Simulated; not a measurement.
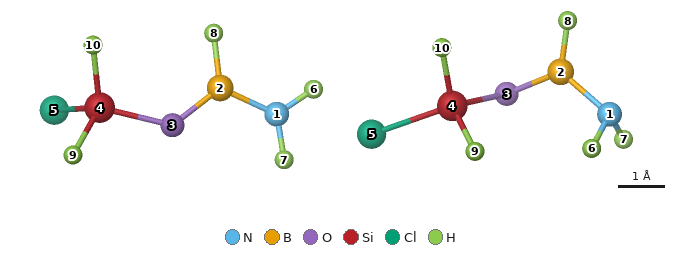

Two geometries of BSiNH₅OCl (coarse preliminary run), drawn at one scale. One is the start of a relaxation, the other its converged end. The picture is a ball-and-stick view, seen face on.

All numbers below come from RKS PBE-D4/def2-SVP. (force threshold 0.03 eV/Å; at most 200 steps)

Q: Which geometry has the lower energy?

A: The left one is the relaxed one. The start comes from a force field. After 29 accepted moves (33 points after the start) the energy has fallen by 197.2 kJ/mol. Largest force component: 3.5 eV/Å at the start, 0.0073 eV/Å at the end. The line search rejected the trial steps at points 13, 16, 20, 32 of the run, counted from 0. The forces were under the threshold at step 31 (counted from 0), but the run went on from there. H6 moves most after the best rigid fit: 2.34 Å. Largest moves by element: H 2.34 Å, O 1.51 Å, Cl 0.95 Å, N 0.53 Å, B 0.42 Å, Si 0.37 Å. Among the contacts that change: O3–Si4 1.804 → 1.669 Å, N1–B2 1.500 → 1.402 Å, B2–O3 1.484 → 1.390 Å, N1–H7 1.091 → 1.021 Å. Bond angles that change, for instance: B2–O3–Si4 102.8° → 129.0°, B2–N1–H7 105.9° → 122.6°, H6–N1–H7 101.9° → 114.7°. Among other motions, groups turn about O3–Si4 by about 95°, B2–O3 by about 95°.

Cost: a run of the calculation behind this (10 atoms in its input) needed 44 s of wall time on 4 threads of Arm Neoverse V1. Launch command: `dft run in.yaml --threads 4 --pin off --events-out ev --progress --plain --max-ram 10444MiB`. The host was shared, so the time is rough. The program was a development build.
